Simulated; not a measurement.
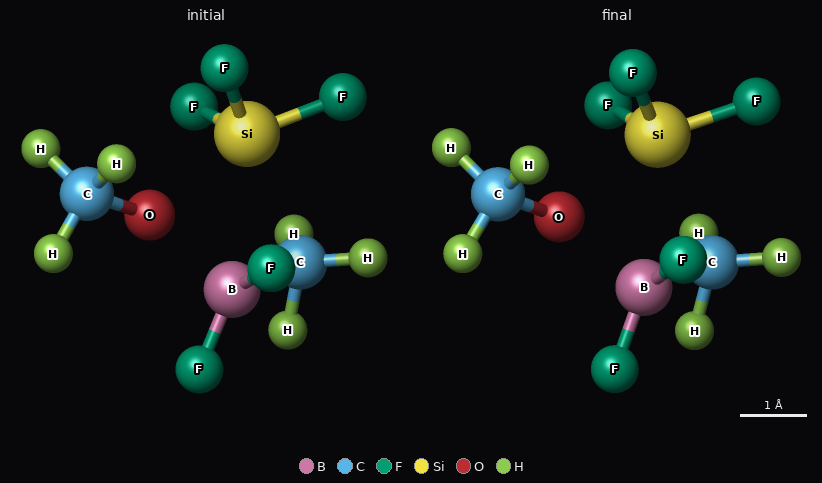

The structure of C2H6BF5OSi before (left) and after (right) a constrained relaxation, at one scale.

Style: ball-and-stick. Shown at a tilt.

The reaction that was planned forms B1–O6, C2–Si5 and breaks B1–C2, Si5–O6 (atoms numbered from 1 in input order).

Method: RKS PBE0-D4/def2-SVP.

Input file:
```yaml
crystal:
  periodic: [false, false, false]
  atoms:
    - {symbol: B, position_ang: [-0.786600, 0.273000, -1.016900]}
    - {symbol: C, position_ang: [0.972000, 0.038900, -1.563500]}
    - {symbol: F, position_ang: [-1.484700, -0.853900, -1.107400]}
    - {symbol: F, position_ang: [-1.367200, 1.340900, -1.553200]}
    - {symbol: Si, position_ang: [1.116300, -0.770000, 0.451900]}
    - {symbol: O, position_ang: [-0.396200, 0.619200, 0.647800]}
    - {symbol: C, position_ang: [-1.405700, 0.605400, 1.628700]}
    - {symbol: F, position_ang: [2.173100, 0.135100, 1.209900]}
    - {symbol: F, position_ang: [1.997400, -1.944900, -0.181500]}
    - {symbol: F, position_ang: [0.367900, -1.689100, 1.512300]}
    - {symbol: H, position_ang: [1.990300, 0.328500, -1.265200]}
    - {symbol: H, position_ang: [0.767800, 0.907900, -2.198700]}
    - {symbol: H, position_ang: [1.029000, -0.834200, -2.207700]}
    - {symbol: H, position_ang: [-0.945600, 0.884200, 2.578300]}
    - {symbol: H, position_ang: [-1.864900, -0.381000, 1.715000]}
    - {symbol: H, position_ang: [-2.162900, 1.340200, 1.350100]}
basis:
  gaussian: {orbitals: def2-SVP}
hamiltonian: {xc: pbe0, dispersion: d4}
relax: {f_tol: 0.08, max_steps: 120, escape_saddle: false, constraints: [{distance: [0, 5]}, {distance: [1, 4]}, {distance: [0, 1]}, {distance: [4, 5]}]}
```

What changed between the two?

Answer. The optimiser took 4 steps. The atom that moves furthest after the best rigid fit is F3 (0.13 Å). Largest moves by element: F 0.13 Å, H 0.10 Å, O 0.06 Å, B 0.03 Å, C 0.03 Å, Si 0.02 Å. Near-neighbour distances that change, for instance: Si5–H11 2.218 → 2.173 Å, B1–Si5 2.620 → 2.577 Å, Si5–F10 1.590 → 1.609 Å, Si5–F9 1.599 → 1.616 Å. Bond angles that change, for instance: H12–C2–H13 107.7° → 110.4°, F8–Si5–F10 109.0° → 111.4°, F3–B1–F4 115.1° → 117.3°. The run took about 13 s of wall time on a shared GPU.

Hardware: one NVIDIA H100 GPU, with 4 threads (processor not recorded). The GPU was shared with other jobs. The program was a development build.
